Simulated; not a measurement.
```
Ni Mo Pd Ir W
1.0
     2.66072    0.00000    0.00000
     0.00000    2.66072    0.00000
     0.00000    0.00000   18.75476
Ni Mo Pd Ir W
2 2 2 2 2
Direct
  0.00000 0.00000 0.19972
  0.50000 0.50000 0.69972
  0.50000 0.50000 0.11059
  0.00000 0.00000 0.61059
  0.50000 0.50000 0.29186
  0.00000 0.00000 0.79186
  0.00000 0.00000 0.39712
  0.50000 0.50000 0.89712
  0.50000 0.50000 0.49673
  0.00000 0.00000 0.99673
```

Space group I4mm; a cell that goes back to a database of computed crystals (as listed there, or changed since), not necessarily the ambient phase; a generated structure, not necessarily the stable one; changed on purpose from its base cell (volume × 0.91, shape and atoms relaxed); computed pressure about 28 GPa in this cell; computed without spin polarisation.

Computed with DFT PBE, scalar-relativistic, plane waves, PAW.

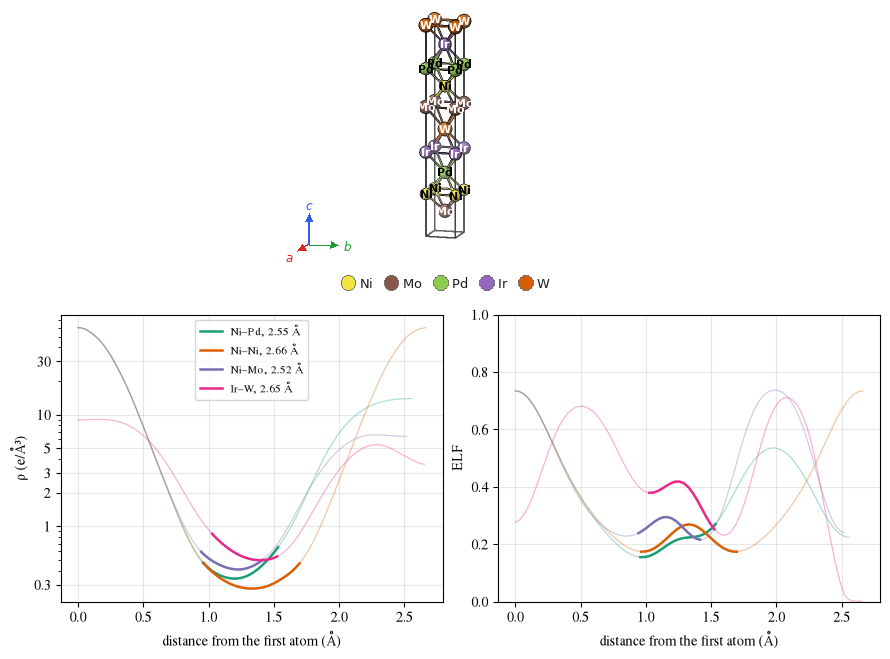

NiMoIrPdW. Valence electron density and electron localisation function along straight lines between neighbouring atoms. Thin, pale parts lie inside the atomic spheres. The structure is drawn too.

Core electrons are frozen (PAW), and the valence fields are smoothed inside the atomic spheres.

**Compare the contacts.**

Ni–Pd (2.55 Å): ρ at the midpoint is about 0.35 e/Å³; the ELF is about 0.20 at the midpoint: no shared electron pair shows on this line.
Ni–Ni (2.66 Å): ρ at the midpoint is about 0.28 e/Å³; the ELF is about 0.25 at the midpoint: no shared electron pair shows on this line.
Ni–Mo (2.52 Å): ρ is about 0.41 e/Å³ halfway; the ELF is about 0.25 at the midpoint; no localised pair shows between them.
Ir–W (2.65 Å): ρ at the midpoint is about 0.51 e/Å³; the ELF is about 0.40 at the midpoint.

Timing: the PBE fixed-volume relaxation behind this (5 atoms in its input) took 98 s on 5 threads of Intel Xeon 6975P-C (Granite Rapids), with a peak memory of 1.2 GiB. The command was `dft run input.yaml --threads 5 --pin off --max-ram 14080MiB --backend cpu --events-out ev --progress --plain --runs-dir out`. The host was shared with other jobs. The program was a development build.
